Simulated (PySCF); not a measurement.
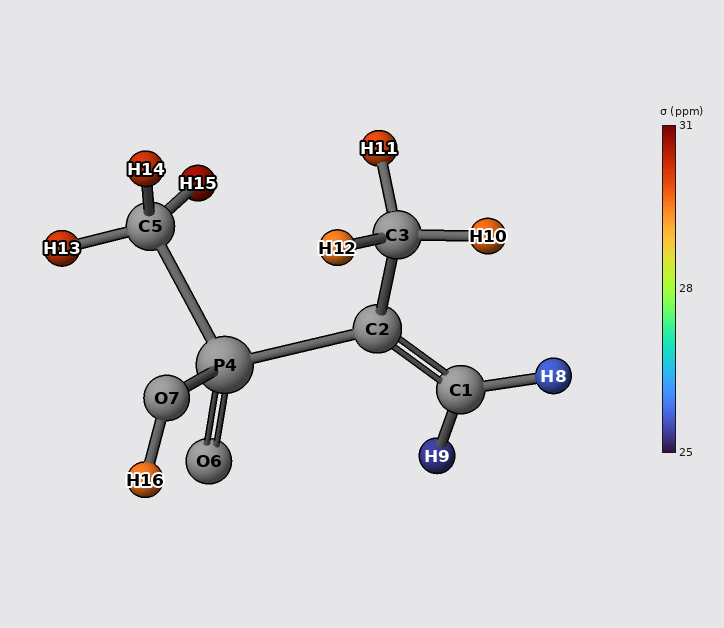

Atoms are coloured by their isotropic NMR shieldings (H only, the others grey). Computed geometry: GFN2-xTB optimisation. No frequency run is at hand to confirm it as a minimum. Method: GIAO PBE0/pcSseg-1 NMR shielding, non-relativistic, gas phase (PySCF 2.14.0).

### Which H atom is the most shielded (lowest chemical shift)?

H15 (30.65 ppm).

### Which H atom is the least shielded (highest chemical shift)?

H9 (25.40 ppm).

### How wide is the range of H shifts?

5.25 ppm.

List the isotropic NMR shieldings of the H atoms.

```csv
atom,σ (ppm)
H8,25.67
H9,25.40
H10,29.66
H11,29.93
H12,29.50
H13,30.12
H14,30.18
H15,30.65
H16,29.55
```

The geometry is semi-empirical. Around P such bond lengths and angles can be off by a tenth of an ångström or more and by several degrees, and values that hang on the shape move with them.

Time and hardware: the PBE0/pcSseg-1 NMR shielding run behind this (16 atoms in its input) took 93 s of wall time on one thread (processor not recorded).
